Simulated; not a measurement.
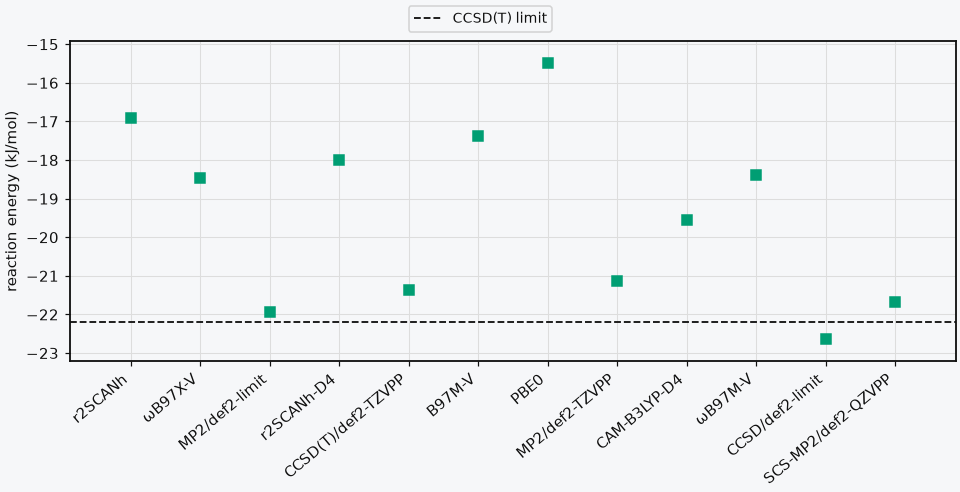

Electronic reaction energy of GaH₂OF ([OH][GaH][F]) + SiH₄O (O[SiH3]) → GaSiH₄OF ([F][GaH][O][SiH3]) + H₂O (O) (SMILES in brackets) at several levels (functionals in def2-TZVPP unless a basis is named), isolated molecules at PBE0-D4 triple-zeta geometries, minima by their frequencies, no zero-point or thermal terms. The line is frozen-core CCSD(T) at the basis limit (MP2 extrapolated from triple and quadruple zeta, plus CCSD(T) less MP2 in a smaller set). No dispersion term is added to r2SCANh and PBE0. The distance of CCSD(T)/def2-TZVPP, MP2/def2-TZVPP and SCS-MP2/def2-QZVPP to the limit includes basis error.

### What range do the values span, the line included?

From −22.6 kJ/mol (CCSD/def2-limit) to −15.5 kJ/mol (PBE0).

### Which level comes closest to the line (CCSD(T) limit), and which misses most?

Closest MP2/def2-limit (−21.9 kJ/mol), against −22.2 kJ/mol; farthest PBE0 (−15.5 kJ/mol).

Known limits of this run: no scalar relativity up to krypton; outer-core shells are correlated without core-valence functions, which makes the correlated values less sure; one conformer of each flexible molecule.
